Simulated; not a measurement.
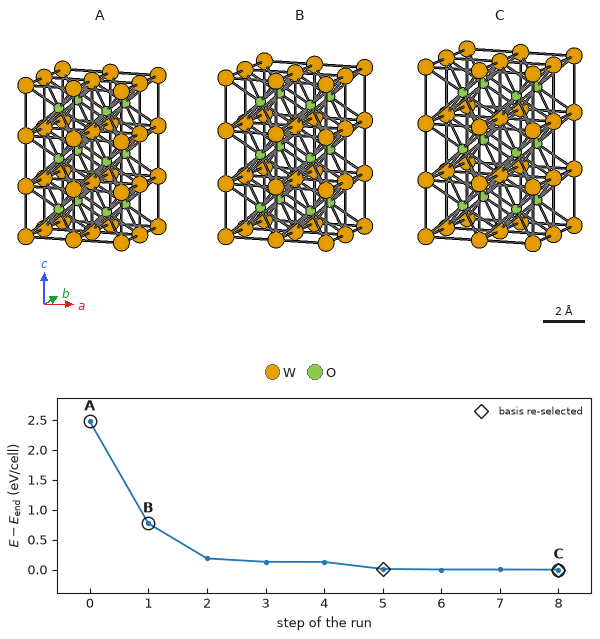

Frames of a relaxation of a crystal of WO (built on the CsCl (B2) type) (coarse preliminary run), marked on the history of the run. A ball-and-stick model of the cell of the calculation, repeated 2 × 2 × 3 with one cell outlined, seen slightly off an axis.

Method: DFT PBE, scalar-relativistic, plane waves, PAW. Settings: plane-wave cutoff 420 eV; k-point mesh 8 × 8 × 8; occupations gaussian; smearing width 0.1 eV; no spin polarisation; cell and atoms relaxed; force threshold 0.05 eV/Å; at most 80 steps.

Question: Describe the path.

Answer: No atom moves by more than 0.005 Å relative to the cell. Cell: a = b = c 2.521 → 2.825 Å (+12.1 %). Volume +40.8 %. Among the contacts that change: W–W 2.521 → 2.825 Å, O–W 2.183 → 2.447 Å. The space group stays Pm-3m (No. 221). After 6 accepted moves (8 points after the start) the energy has fallen by 2.476 eV per cell of the calculation. All forces vanish by symmetry, so only the cell relaxes. Pressure: 166.26 GPa at the start and 0.02 GPa at the end. At 2 points the geometry stayed and the basis and grid were re-selected for the new cell (energy shift of 0.117 eV per cell of the calculation at most each time). Cost: 13 s on 1 thread of Arm Neoverse N1 (shared host), peak memory 0.28 GiB. Energy changes below include the shifts from bases selected anew. From step 0 to 1: volume +15.3 %, energy −1.704 eV per cell of the calculation. From step 1 to 8: volume +22.0 %, energy −0.772 eV per cell of the calculation.
